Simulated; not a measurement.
# CH5AlFNSe: two torsions

Aim: map the energy of CH5AlFNSe over two coordinates, and find its wells, ridges and stiffness.

Method: RKS PBE-D4/def2-SVP; program: unnamed code.

## Step 1: Where the work starts

10 atoms, charge 0, spin multiplicity 1.

Atoms are counted from 1 here; the program's logs count them from 0.

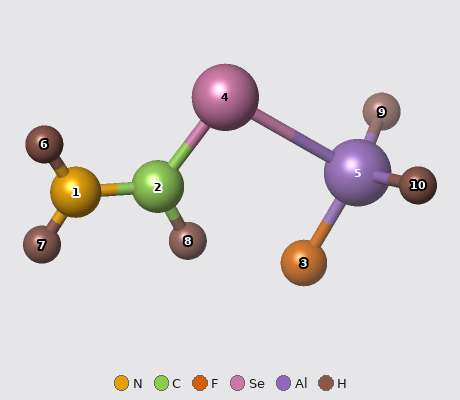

The starting geometry (nitrogen amber, carbon green, fluorine orange, selenium pink, aluminium purple, hydrogen brown); atoms are numbered from 1 in the order of the file.

Geometry (Å):

```csv
atom,x (Å),y (Å),z (Å)
N1,-1.8197,0.9037,1.1213
C2,-0.7663,0.3911,0.4909
F3,0.2449,-0.9793,-1.7840
Se4,0.9441,0.4162,1.0970
Al5,1.7981,-0.8636,-1.0337
H6,-1.7243,1.3588,2.0336
H7,-2.7523,0.8557,0.7056
H8,-0.9444,-0.0939,-0.4919
H9,2.7759,0.2068,-1.7197
H10,2.3271,-2.2465,-0.4162
```

This geometry comes from a loose relaxation at PBE in a small basis, which is not shown.

## Step 2: The minimum at this level

Contents of input.yaml:

```yaml
crystal:
  periodic: [false, false, false]
  atoms:
    - { symbol: "N", position_ang: [-1.819662, 0.903682, 1.121265] }
    - { symbol: C, position_ang: [-0.766285, 0.391053, 0.490872] }
    - { symbol: F, position_ang: [0.244879, -0.979338, -1.784044] }
    - { symbol: Se, position_ang: [0.94414, 0.416178, 1.097016] }
    - { symbol: Al, position_ang: [1.798085, -0.863647, -1.033653] }
    - { symbol: H, position_ang: [-1.724298, 1.358775, 2.033625] }
    - { symbol: H, position_ang: [-2.752257, 0.855701, 0.705552] }
    - { symbol: H, position_ang: [-0.944391, -0.093934, -0.49186] }
    - { symbol: H, position_ang: [2.775924, 0.206793, -1.719715] }
    - { symbol: H, position_ang: [2.327064, -2.246464, -0.416158] }
basis:
  gaussian: { orbitals: def2-SVP }
hamiltonian:
  xc: pbe
  dispersion: d4
output:
  forces: true
relax:
  f_tol: 0.003
  max_steps: 120
```

Run with:

```console
> dft run input.yaml --threads 1 --pin off --max-ram 2560MiB --backend cpu --events-out ev --progress --plain --runs-dir out
```

The log of the run:

```text
Warning: RAYON_NUM_THREADS=1 ignored (pool sized by the plan → 1); use --threads N
The last accepted step is kept in <dir> (removed where the run ends without a failure and the disk answers)
Engine: dft, aarch64-unknown-linux-gnu
Functional definition: PBE
  parameter kappa = 0.804
  parameter beta = 0.06672455060314922
  exchange = pbe_x(kappa = kappa, mu = beta*pi^2/3)
  correlation = pbe_c(beta = beta)
1307 factors; their error is unknown
mean field evaluation 1: about -77230.6489 eV, gradient 6.9e1 eV
mean field evaluation 2: about -77191.8209 eV, gradient 1.5e2 eV
mean field evaluation 4: about -77239.7933 eV, gradient 1.9e1 eV
mean field evaluation 8: about -77240.6882 eV, gradient 1.3e-1 eV
mean field evaluation 16: about -77240.5419 eV, gradient 5.7e-4 eV
mean field -77240.54189171 eV, -2838.5375590005 hartree, gradient 5.4e-5 eV, S^2 0.000000; 0 other end points of the search recorded, 0 dependent functions left out
the calculation of the forces begins
reference -77240.54193376 eV, -2838.5375605461 hartree; 37, 37 occupied and 80, 80 virtual orbitals, 1307 factors
relax step   1: F+E_penalty+E_count = -77240.76591718 eV  Δ(F+E_penalty+E_count) = +0.000e0 eV  max|allowed force component| = 9.762e-3 eV/Å  Δτ_max = 0.0000 Å  (29 SCF iters, accepted)
these checks for a lower state are left out or cut short: starts, cluster_reference, orbital_swaps, neighbouring_geometries, increment
1307 factors; their error is unknown
mean field -77240.54184690 eV, -2838.5375573537 hartree, gradient 2.0e-5 eV, S^2 0.000000; 0 other end points of the search recorded, 0 dependent functions left out
the calculation of the forces begins
reference -77240.54188895 eV, -2838.5375588992 hartree; 37, 37 occupied and 80, 80 virtual orbitals, 1307 factors
relax step   2: F+E_penalty+E_count = -77240.76595293 eV  Δ(F+E_penalty+E_count) = -3.575e-5 eV  max|allowed force component| = 1.748e-2 eV/Å  Δτ_max = 0.0106 Å  (33 SCF iters, accepted)
these checks for a lower state are left out or cut short: starts, cluster_reference, orbital_swaps, neighbouring_geometries, increment
1307 factors; their error is unknown
mean field evaluation 32: about -77240.5419 eV, gradient 2.0e-5 eV
mean field -77240.54192444 eV, -2838.5375602036 hartree, gradient 2.0e-5 eV, S^2 0.000000; 0 other end points of the search recorded, 0 dependent functions left out
the calculation of the forces begins
reference -77240.54196650 eV, -2838.5375617491 hartree; 37, 37 occupied and 80, 80 virtual orbitals, 1307 factors
relax step   3: F+E_penalty+E_count = -77240.76601162 eV  Δ(F+E_penalty+E_count) = -5.869e-5 eV  max|allowed force component| = 4.454e-3 eV/Å  Δτ_max = 0.0042 Å  (33 SCF iters, accepted)
these checks for a lower state are left out or cut short: starts, cluster_reference, orbital_swaps, neighbouring_geometries, increment
1307 factors; their error is unknown
mean field -77240.54193115 eV, -2838.5375604499 hartree, gradient 9.4e-6 eV, S^2 0.000000; 0 other end points of the search recorded, 0 dependent functions left out
the calculation of the forces begins
reference -77240.54197320 eV, -2838.5375619954 hartree; 37, 37 occupied and 80, 80 virtual orbitals, 1307 factors
relax step   4: F+E_penalty+E_count = -77240.76601662 eV  Δ(F+E_penalty+E_count) = -4.997e-6 eV  max|allowed force component| = 2.618e-3 eV/Å  Δτ_max = 0.0021 Å  (24 SCF iters, accepted)
1307 factors; their error is unknown
mean field -77240.54193115 eV, -2838.5375604499 hartree, gradient 9.4e-6 eV, S^2 0.000000; 1 other end points of the search recorded, 0 dependent functions left out
the calculation of the forces begins
reference -77240.54197320 eV, -2838.5375619954 hartree; 37, 37 occupied and 80, 80 virtual orbitals, 1307 factors
Total energy: -77240.76605867 eV, -2838.5457969846 hartree
Atom 0 at    -1.818837     0.904190     1.120517 Å, force     0.001539     0.001000    -0.000138 eV/Å
Atom 1 at    -0.765802     0.391320     0.489989 Å, force    -0.002618    -0.001406     0.001228 eV/Å
Atom 2 at     0.244243    -0.978671    -1.784079 Å, force    -0.001973    -0.000085     0.000204 eV/Å
Atom 3 at     0.943783     0.413856     1.097997 Å, force    -0.000631    -0.000137    -0.000631 eV/Å
Atom 4 at     1.797220    -0.863879    -1.032905 Å, force     0.001818    -0.000880     0.001249 eV/Å
Atom 5 at    -1.722305     1.363896     2.030428 Å, force     0.000466     0.000653    -0.000703 eV/Å
Atom 6 at    -2.752609     0.850427     0.708026 Å, force    -0.000023    -0.000621     0.000096 eV/Å
Atom 7 at    -0.943646    -0.093625    -0.492783 Å, force     0.001291     0.000868    -0.000990 eV/Å
Atom 8 at     2.774448     0.208825    -1.716685 Å, force    -0.000611     0.001036     0.000596 eV/Å
Atom 9 at     2.326704    -2.247540    -0.417605 Å, force     0.000741    -0.000428    -0.000910 eV/Å
Dipole moment:    -1.222880     0.623930     0.778857 e Å
```

Wall time 26 s (1 thread of Arm Neoverse V1, shared host); peak memory 0.18 GiB.

The steps of the relaxation:

```csv
step,energy from step 1 (eV),largest force component (eV/Å)
1,0.0000,0.0098
2,0.0000,0.0175
3,-0.0001,0.0045
4,-0.0001,0.0026
```

Close pairs (by a distance rule), those that changed most:

```csv
bond,before (Å),after (Å),change (Å)
Se4–Al5,2.628,2.627,-0.001
C2–Se4,1.815,1.815,-0.000
Al5–H9,1.604,1.604,+0.000
N1–C2,1.330,1.330,-0.000
F3–Al5,1.729,1.729,+0.000
N1–H7,1.022,1.022,+0.000
Al5–H10,1.604,1.604,+0.000
C2–H8,1.110,1.110,-0.000
```

## Step 3: Plan of the scan

First coordinate, dihedral N1–C2–Se4–Al5: 18 values from −180 to 160 °, periodic. Second coordinate, dihedral H6–N1–C2–Se4: 18 values from −180 to 160 °, periodic.

Nothing else is relaxed (all other coordinates rigid). Energies count from the relaxed molecule at the same level. Points are written as (first, second).

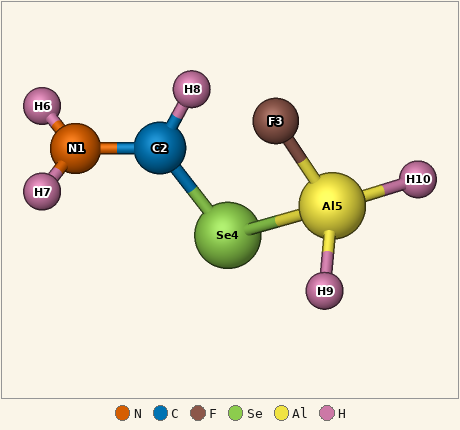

The geometry at (−140°, −120°).

Of the runs on the grid, 3 are shown in the steps below; the others differ only in the two coordinates.

## Step 4: Grid point (−180°, 0°)

Contents of input.yaml:

```yaml
crystal:
  periodic: [false, false, false]
  atoms:
    - { symbol: "N", position_ang: [-1.818837, 0.90419, 1.120517] }
    - { symbol: C, position_ang: [-0.765802, 0.39132, 0.489989] }
    - { symbol: F, position_ang: [0.246222, -0.967223, -1.790059] }
    - { symbol: Se, position_ang: [0.943679, 0.413252, 1.098313] }
    - { symbol: Al, position_ang: [1.798963, -0.85387, -1.038177] }
    - { symbol: H, position_ang: [-1.722305, 1.363896, 2.030428] }
    - { symbol: H, position_ang: [-2.752609, 0.850427, 0.708026] }
    - { symbol: H, position_ang: [-0.943576, -0.093222, -0.492994] }
    - { symbol: H, position_ang: [2.774945, 0.223094, -1.717021] }
    - { symbol: H, position_ang: [2.330086, -2.239616, -0.42901] }
basis:
  gaussian: { orbitals: def2-SVP }
hamiltonian:
  xc: pbe
  dispersion: d4
output:
  forces: true
```

Run with:

```console
> dft run input.yaml --threads 1 --pin off --max-ram 2560MiB --backend cpu --events-out ev --progress --plain --runs-dir out
```

The log of the run:

```text
Warning: RAYON_NUM_THREADS=1 ignored (pool sized by the plan → 1); use --threads N
Engine: dft, aarch64-unknown-linux-gnu
Functional definition: PBE
  parameter kappa = 0.804
  parameter beta = 0.06672455060314922
  exchange = pbe_x(kappa = kappa, mu = beta*pi^2/3)
  correlation = pbe_c(beta = beta)
1307 factors; their error is unknown
mean field evaluation 1: about -77230.6499 eV, gradient 6.9e1 eV
mean field evaluation 2: about -77191.8526 eV, gradient 1.5e2 eV
mean field evaluation 4: about -77239.7950 eV, gradient 1.9e1 eV
mean field evaluation 8: about -77240.6882 eV, gradient 1.3e-1 eV
mean field evaluation 16: about -77240.5419 eV, gradient 5.6e-4 eV
mean field -77240.54192537 eV, -2838.5375602377 hartree, gradient 5.3e-5 eV, S^2 0.000000; 0 other end points of the search recorded, 0 dependent functions left out
the calculation of the forces begins
reference -77240.54196743 eV, -2838.5375617833 hartree; 37, 37 occupied and 80, 80 virtual orbitals, 1307 factors
Total energy: -77240.76605292 eV, -2838.5457967733 hartree
Atom 0 at    -1.818837     0.904190     1.120517 Å, force     0.001314    -0.000147     0.000466 eV/Å
Atom 1 at    -0.765802     0.391320     0.489989 Å, force    -0.002798    -0.002579     0.001848 eV/Å
Atom 2 at     0.246222    -0.967223    -1.790059 Å, force    -0.002110    -0.001024     0.000707 eV/Å
Atom 3 at     0.943679     0.413252     1.098313 Å, force    -0.000336     0.001594    -0.001534 eV/Å
Atom 4 at     1.798963    -0.853870    -1.038177 Å, force     0.001489    -0.002609     0.002133 eV/Å
Atom 5 at    -1.722305     1.363896     2.030428 Å, force     0.000429     0.000411    -0.000585 eV/Å
Atom 6 at    -2.752609     0.850427     0.708026 Å, force     0.000007    -0.000536     0.000056 eV/Å
Atom 7 at    -0.943576    -0.093222    -0.492994 Å, force     0.001807     0.003947    -0.002599 eV/Å
Atom 8 at     2.774945     0.223094    -1.717021 Å, force    -0.000809     0.001498     0.000991 eV/Å
Atom 9 at     2.330086    -2.239616    -0.429010 Å, force     0.001006    -0.000553    -0.001483 eV/Å
Dipole moment:    -1.223500     0.620368     0.780735 e Å
```

Run time: 4.6 s. Hardware: 1 thread of Arm Neoverse V1, shared host; peak memory 0.15 GiB.

Energy on the map's scale: 0 kJ/mol.

(Continued in part 2 of 2.)
